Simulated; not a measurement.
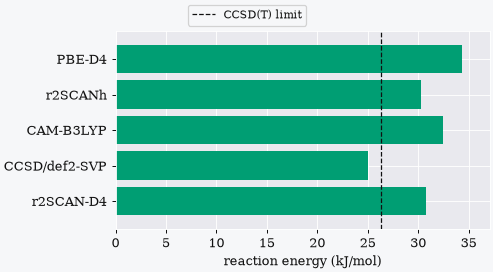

Electronic reaction energy of GeHCl ([Cl][GeH]) [singlet] + SiH₄S₂ ([SiH3]SS) → GeH₂ ([GeH2]) [singlet] + SiH₃S₂Cl (SS[SiH2]Cl) (SMILES in brackets) at several levels (functionals in def2-TZVPP unless a basis is named), isolated molecules at PBE0-D4 triple-zeta geometries, minima by their frequencies, no zero-point or thermal terms. The line is frozen-core CCSD(T) at the basis limit (MP2 extrapolated from triple and quadruple zeta, plus CCSD(T) less MP2 in a smaller set). No dispersion term is added to r2SCANh and CAM-B3LYP. The distance of CCSD/def2-SVP to the limit includes basis error.

Q: What do zero-point energy and temperature add?

A: Zero-point change −4.5 kJ/mol; at 298.15 K and 1 bar the CCSD(T) limit plus thermal terms gives an enthalpy of reaction of 23.2 and a free energy of 27.0 kJ/mol (harmonic PBE0-D4 modes, ideal gas).

Q: What range do the values span, the line included?

A: From 25.0 kJ/mol (CCSD/def2-SVP) to 34.3 kJ/mol (PBE-D4).

Caveats: no scalar relativity up to krypton; outer-core shells are correlated without core-valence functions, which makes the correlated values less sure; one conformer of each flexible molecule.
